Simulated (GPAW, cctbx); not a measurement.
# How the cutoff changes the density of SiC

SiC, hexagonal, space group P6₃mc (No. 186), with a = 3.101 Å and c = 15.219 Å. Three structure factors of the conventional cell, by PBE in GPAW, with cutoffs from 300 eV to 750 eV on a 7 × 7 × 2 mesh. The cell and the atoms were relaxed with PBE first.

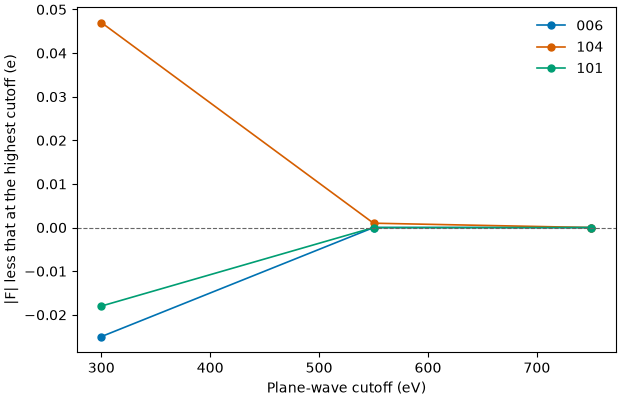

At 300 eV the worst of the three is off by 0.047 e from the last run. From 550 eV on, all three stay within 0.005 e of it. Bonding changes these structure factors by 1.19, 0.74 and 0.74 e, so even the coarsest run gives the change well.

Values given without a source come from calculations.

Run times and hardware (SiC), on shared hosts:

| program | run | level | atoms | k-mesh | cutoff | hardware | runs | wall time |
| --- | --- | --- | --- | --- | --- | --- | --- | --- |
| GPAW | SCF and density | PBE | 12 | 7×7×2 | 550 eV | 8 MPI ranks of Arm Neoverse V2 | 1 | 14 s |
| cctbx | structure factors | – | – | – | – | 1 thread of Arm Neoverse V2 | 3 | 0.27 to 0.29 s each |
| GPAW | SCF and density | PBE | 12 | 7×7×2 | 300 eV | 8 MPI ranks of Arm Neoverse V2 | 1 | 7.7 s |
| GPAW | SCF and density | PBE | 12 | 7×7×2 | 750 eV | 8 MPI ranks of Arm Neoverse V2 | 1 | 18 s |

Each time is that of one step. Some steps read the files of earlier runs, which need not all be listed here.
